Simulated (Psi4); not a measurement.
# Single-point calculation of CH$_{8}$N$_{2}$Si

- system: CH$_{8}$N$_{2}$Si
- method: r2SCAN/def2-SVPD, RKS (Psi4 1.11)

The geometry comes from this level: PBE0-D4/def2-TZVP.

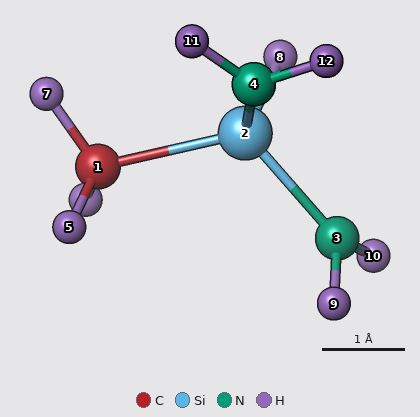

Figure 1. The input geometry (ball-and-stick view, seen at a tilt; atoms are numbered from 1 in the order of the input).

Input (calc.dat)
```
memory 1600 MB

molecule {
  0 1
  C     -0.816400     1.260400    -0.464600
  Si    -0.142300    -0.286000     0.337500
  N      1.339400    -0.148600     1.187800
  N      0.123800    -1.399000    -0.942100
  H     -0.114400     1.661900    -1.200200
  H     -0.998500     2.031900     0.287800
  H     -1.765600     1.064900    -0.972800
  H     -1.106700    -0.713400     1.397800
  H      2.189600     0.134100     0.728900
  H      1.351600     0.061000     2.171200
  H     -0.478300    -1.407200    -1.748500
  H      0.494800    -2.315000    -0.748900
  units angstrom
  symmetry c1
}

set {
  basis def2-SVPD
  reference rks
  scf_type df
  guess modhuckel
}

energy("r2scan")
```

Run on 1 thread of Intel Xeon (Granite Rapids), 64 GiB of memory available, shared host.

Run as:
```bash
psi4 calc.dat calc.out -n 1
```

Output
```
Psi4 1.11 release

   => Loading Basis Set <=

    Name: DEF2-SVPD
    Role: ORBITAL
    Keyword: BASIS

         ---------------------------------------------------------
                                   SCF
                              RKS Reference
                        1 Threads,   1525 MiB Core
         ---------------------------------------------------------

  ==> Geometry <==

    Molecular point group: c1
    Full point group: C1

    Geometry (in Angstrom), charge = 0, multiplicity = 1:

       Center              X                  Y                   Z               Mass
    ------------   -----------------  -----------------  -----------------  -----------------
         C           -0.898988997369     1.444835254511    -0.559571939258    12.000000000000
         SI          -0.224888997369    -0.101564745489     0.242528060742    27.976926534650
         N            1.256811002631     0.035835254511     1.092828060742    14.003074004430
         N            0.041211002631    -1.214564745489    -1.037071939258    14.003074004430
         H           -0.196988997369     1.846335254511    -1.295171939258     1.007825032230
         H           -1.081088997369     2.216335254511     0.192828060742     1.007825032230
         H           -1.848188997369     1.249335254511    -1.067771939258     1.007825032230
         H           -1.189288997369    -0.528964745489     1.302828060742     1.007825032230
         H            2.107011002631     0.318535254511     0.633928060742     1.007825032230
         H            1.269011002631     0.245435254511     2.076228060742     1.007825032230
         H           -0.560888997369    -1.222764745489    -1.843471939258     1.007825032230
         H            0.412211002631    -2.130564745489    -0.843871939258     1.007825032230

  Running in c1 symmetry.

  Rotational constants: A =      0.21378  B =      0.18240  C =      0.11475 [cm^-1]
  Rotational constants: A =   6409.02479  B =   5468.31408  C =   3439.99384 [MHz]
  Nuclear repulsion =  182.049229386994000

  Charge       = 0
  Multiplicity = 1
  Electrons    = 42
  Nalpha       = 21
  Nbeta        = 21

  ==> Algorithm <==

  SCF Algorithm Type is DF.
  DIIS enabled.
  MOM disabled.
  Fractional occupation disabled.
  Guess Type is MODHUCKEL.
  Energy threshold   = 1.00e-06
  Density threshold  = 1.00e-06
  Integral threshold = 1.00e-12

  ==> Primary Basis <==

  Basis Set: DEF2-SVPD
    Blend: DEF2-SVPD
    Number of shells: 66
    Number of basis functions: 148
    Number of Cartesian functions: 156
    Spherical Harmonics?: true
    Max angular momentum: 2

  ==> DFT Potential <==

   => LibXC <=

    Version 7.1.2

   => Composite Functional: R2SCAN <=

    r2SCAN Meta-GGA XC Functional  (0.1021/acs.jpclett.0c02405)

    Deriv               =              1
    GGA                 =           TRUE
    Meta                =           TRUE

    Exchange Hybrid     =          FALSE
    MP2 Hybrid          =          FALSE

   => Exchange Functionals <=

    1.0000   XC_MGGA_X_R2SCAN

   => Correlation Functionals <=

    1.0000   XC_MGGA_C_R2SCAN

   => LibXC Density Thresholds  <==

    XC_MGGA_C_R2SCAN:  1.00E-15
    XC_MGGA_X_R2SCAN:  1.00E-11

   => Molecular Quadrature <=

    Radial Scheme          =       TREUTLER
    Pruning Scheme         =           NONE
    Nuclear Scheme         =       TREUTLER

    Blocking Scheme        =         OCTREE
    BS radius alpha        =              1
    Pruning alpha          =              1
    Radial Points          =             75
    Spherical Points       =            302
    Total Points           =         258863
    Total Blocks           =           1962
    Max Points             =            256
    Max Functions          =            147
    Weights Tolerance      =       1.00E-15

   => Loading Basis Set <=

    Name: (DEF2-SVPD AUX)
    Role: JKFIT
    Keyword: DF_BASIS_SCF

  ==> Integral Setup <==

  DFHelper Memory: AOs need 0.088 GiB; user supplied 0.088 GiB.
  SCF_SUBTYPE=INCORE selected. In-core MEM_DF algorithm will be used.
  Using in-core AOs.

  ==> MemDFJK: Density-Fitted J/K Matrices <==

    J tasked:                   Yes
    K tasked:                    No
    wK tasked:                   No
    Memory [MiB]:                90
    Algorithm:                 Core
    Schwarz Cutoff:           1E-12
    Mask sparsity (%):       0.3013
    Fitting Condition:        1E-10

   => Auxiliary Basis Set <=

  Basis Set: (DEF2-SVPD AUX)
    Blend: DEF2-UNIVERSAL-JKFIT
    Number of shells: 161
    Number of basis functions: 501
    Number of Cartesian functions: 590
    Spherical Harmonics?: true
    Max angular momentum: 4

  Cached 33.3% of DFT collocation blocks in 0.774 [GiB].

  Minimum eigenvalue in the overlap matrix is 1.6660092676E-04.
  Reciprocal condition number of the overlap matrix is 1.7574960705E-05.
    Using symmetric orthogonalization.

  ==> Pre-Iterations <==

   -------------------------------------------------------
    Irrep   Nso     Nmo     Nalpha   Nbeta   Ndocc  Nsocc
   -------------------------------------------------------
     A        148     148      21      21      21       0
   -------------------------------------------------------
    Total     148     148      21      21      21       0
   -------------------------------------------------------

  ==> Iterations <==

                           Total Energy        Delta E     RMS |[F,P]|

   @DF-RKS iter   1:  -440.59477123388922   -4.40595e+02   1.23316e-02 ADIIS/DIIS
   @DF-RKS iter   2:  -441.43882534740357   -8.44054e-01   4.50268e-03 ADIIS/DIIS
   @DF-RKS iter   3:  -441.47231183541834   -3.34865e-02   4.00631e-03 ADIIS/DIIS
   @DF-RKS iter   4:  -441.67880520748321   -2.06493e-01   3.70147e-04 ADIIS/DIIS
   @DF-RKS iter   5:  -441.68024827452427   -1.44307e-03   1.68208e-04 ADIIS/DIIS
   @DF-RKS iter   6:  -441.68049977599134   -2.51501e-04   6.46478e-05 DIIS
   @DF-RKS iter   7:  -441.68054007918516   -4.03032e-05   1.11696e-05 DIIS
   @DF-RKS iter   8:  -441.68054153688007   -1.45769e-06   2.67391e-06 DIIS
   @DF-RKS iter   9:  -441.68054160078594   -6.39059e-08   1.31281e-06 DIIS
   @DF-RKS iter  10:  -441.68054161733522   -1.65493e-08   3.32104e-07 DIIS
  Energy and wave function converged.

  ==> Post-Iterations <==

   Electrons on quadrature grid:
      Ntotal   =   42.0000106713 ; deviation = 1.067e-05

    Orbital Energies [Eh]
    ---------------------

    Doubly Occupied:

       1A    -65.825762     2A    -14.142607     3A    -14.142059
       4A    -10.020110     5A     -5.205590     6A     -3.551421
       7A     -3.550642     8A     -3.549744     9A     -0.805551
      10A     -0.783538    11A     -0.648033    12A     -0.481574
      13A     -0.454302    14A     -0.449640    15A     -0.381444
      16A     -0.371576    17A     -0.353914    18A     -0.325549
      19A     -0.291278    20A     -0.228754    21A     -0.218790

    Virtual:

      22A      0.023729    23A      0.043076    24A      0.056469
      25A      0.080476    26A      0.095699    27A      0.100931
      28A      0.110211    29A      0.116833    30A      0.124938
      31A      0.127556    32A      0.138539    33A      0.160296
      34A      0.171006    35A      0.181284    36A      0.191071
      37A      0.197559    38A      0.201079    39A      0.213940
      40A      0.229869    41A      0.249537    42A      0.272685
      43A      0.278671    44A      0.285870    45A      0.300439
      46A      0.306712    47A      0.319321    48A      0.326427
      49A      0.342554    50A      0.362658    51A      0.370275
      52A      0.385574    53A      0.392443    54A      0.394064
      55A      0.402414    56A      0.403251    57A      0.410191
      58A      0.427216    59A      0.432421    60A      0.440131
      61A      0.453831    62A      0.462478    63A      0.472856
      64A      0.474977    65A      0.487051    66A      0.496516
      67A      0.500171    68A      0.516728    69A      0.533715
      70A      0.545486    71A      0.563394    72A      0.584586
      73A      0.594674    74A      0.607759    75A      0.617912
      76A      0.619377    77A      0.647549    78A      0.678989
      79A      0.690375    80A      0.712673    81A      0.720295
      82A      0.774575    83A      0.816560    84A      0.839471
      85A      0.871664    86A      0.893745    87A      0.921461
      88A      0.929652    89A      0.953842    90A      0.982477
      91A      1.000056    92A      1.004079    93A      1.024947
      94A      1.064767    95A      1.081619    96A      1.090672
      97A      1.126567    98A      1.145799    99A      1.168154
     100A      1.177639   101A      1.187652   102A      1.230625
     103A      1.295709   104A      1.428136   105A      1.431720
     106A      1.569867   107A      1.602848   108A      1.628334
     109A      1.657199   110A      1.705236   111A      1.711245
     112A      1.746794   113A      1.823937   114A      1.838642
     115A      1.842104   116A      1.875317   117A      1.899497
     118A      1.921973   119A      1.952983   120A      1.966801
     121A      1.996925   122A      2.031109   123A      2.053890
     124A      2.090909   125A      2.128030   126A      2.151647
     127A      2.175941   128A      2.266764   129A      2.283344
     130A      2.328804   131A      2.400464   132A      2.425408
     133A      2.430735   134A      2.572559   135A      2.585969
     136A      2.676403   137A      2.694878   138A      2.740121
     139A      2.744677   140A      2.873021   141A      2.910902
     142A      2.956264   143A      3.162123   144A      3.176968
     145A      3.341230   146A      3.347849   147A      3.572414
     148A      3.597659

    Final Occupation by Irrep:
              A
    DOCC [    21 ]
    NA   [    21 ]
    NB   [    21 ]

  @DF-RKS Final Energy:  -441.68054161733522

   => Energetics <=

    Nuclear Repulsion Energy =            182.0492293869939999
    One-Electron Energy =                -968.1146237236639536
    Two-Electron Energy =                 387.4886729439112969
    DFT Exchange-Correlation Energy =     -43.1038202245766300
    Empirical Dispersion Energy =           0.0000000000000000
    VV10 Nonlocal Energy =                  0.0000000000000000
    Total Energy =                       -441.6805416173352228

Computation Completed

Properties will be evaluated at   0.000000,   0.000000,   0.000000 [a0]

Properties computed using the SCF density matrix

 Multipole Moments:

 ------------------------------------------------------------------------------------
     Multipole            Electronic (a.u.)      Nuclear  (a.u.)        Total (a.u.)
 ------------------------------------------------------------------------------------

 L = 1.  Multiply by 2.5417464519 to convert [e a0] to [Debye]
 Dipole X            :          1.1681037           -1.0288385            0.1392652
 Dipole Y            :         -1.8260212            1.8702255            0.0442042
 Dipole Z            :          0.6519745           -0.7865445           -0.1345700
 Magnitude           :                                                    0.1986401

 ------------------------------------------------------------------------------------

	total time  =         21 seconds =       0.35 minutes

    Psi4 run time: 0:00:21.31
```

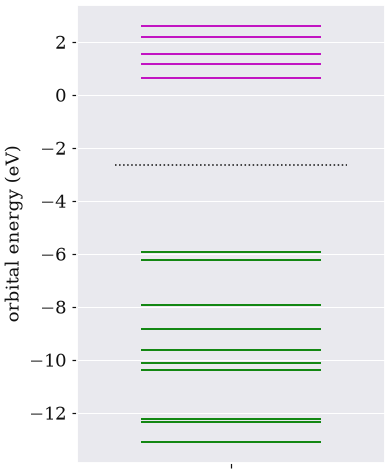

Figure 2. Orbital energies near the frontier; the dotted line parts filled from empty levels, and levels within 0.02 eV of each other stand side by side. Highest filled −5.95 eV, lowest empty 0.65 eV, 6.60 eV apart.

Summary

```json
{"quantity": "outcome", "value": "converged"}
{"quantity": "total energy", "value": "−441.680542 hartree"}
{"quantity": "basis functions", "value": "148"}
{"quantity": "HOMO", "value": "−5.95 eV"}
{"quantity": "LUMO", "value": "0.65 eV"}
{"quantity": "dipole moment", "value": "0.50 D"}
{"quantity": "wall time", "value": "22 s"}
{"quantity": "peak memory", "value": "1.1 GiB"}
```
